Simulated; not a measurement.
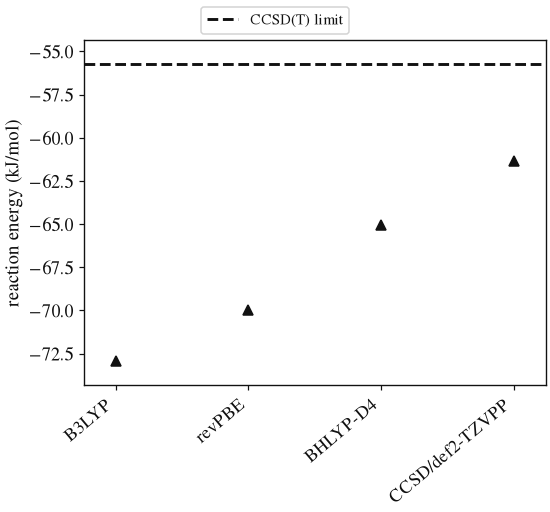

Electronic reaction energy of C₅H₁₀ (CC1(C)CC1) + H₂ ([H][H]) → C₄H₈ (CC1CC1) + CH₄ (C) (SMILES in brackets) at several levels (functionals in def2-TZVPP unless a basis is named), isolated molecules at PBE0-D4 triple-zeta geometries, minima by their frequencies, no zero-point or thermal terms. The line is frozen-core CCSD(T) at the basis limit (MP2 extrapolated from triple and quadruple zeta, plus CCSD(T) less MP2 in a smaller set). No dispersion term is added to B3LYP and revPBE. The distance of CCSD/def2-TZVPP to the limit includes basis error.

> What do zero-point energy and temperature add?

Zero-point change 18.1 kJ/mol; at 298.15 K and 1 bar the CCSD(T) limit plus thermal terms gives an enthalpy of reaction of −39.7 and a free energy of −50.0 kJ/mol (harmonic PBE0-D4 modes, ideal gas).

> Give the values.

```tsv
level	kJ/mol	less CCSD(T) limit
B3LYP	−73.0	−17.2
revPBE	−70.0	−14.2
BHLYP-D4	−65.1	−9.3
CCSD/def2-TZVPP	−61.3	−5.6
CCSD(T) limit	−55.7	0.0
```
